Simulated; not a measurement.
# Work function of Se/Li(100)

A slab of Se/Li(100) between vacuum on both sides (PBE, 5 × 5 k-points in the plane). The curve is the electrostatic potential energy of an electron, averaged over planes parallel to the surface; zero is the Fermi level.

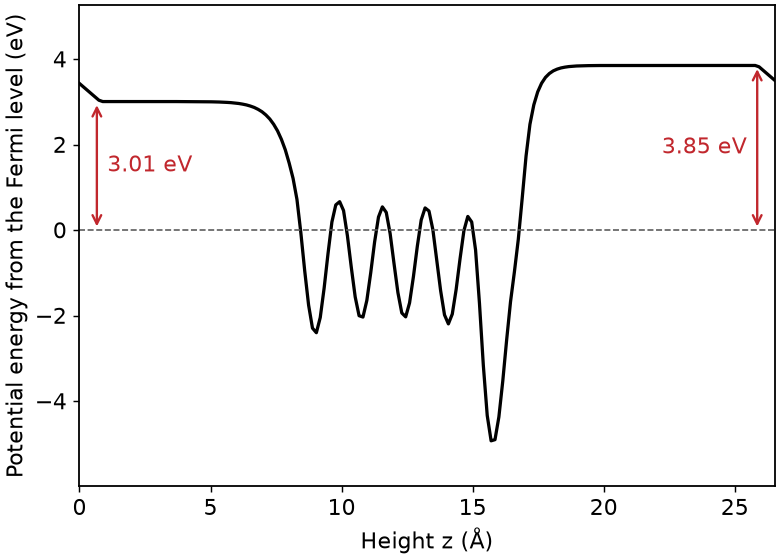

Away from the slab the potential is flat, and its height above the Fermi level is the work function: 3.85 eV on the upper face and 3.01 eV on the lower one. The difference of 0.84 eV is the step that the slab's dipole makes between its two sides. The kink at the cell's edge is the counter-step of the dipole correction. There is one Se atom to 24.4 Å² of surface. Se sits on the upper face alone, at bridge sites; whether it would rather sit elsewhere isn't told here. The lower face is bare. Near the atoms the curve depends on how their cores are smoothed; only its flat parts count here. With so few layers the work function can still change by about a tenth of an eV as the slab grows.

Values given without a source come from calculations.

Cost of the run (relaxation of atoms and DOS, PBE, Li10Se, 22 atoms, k-mesh 5×5×1, cutoff 420 eV): 8.4 min of wall time on 4 threads of Arm Neoverse N1, shared host.
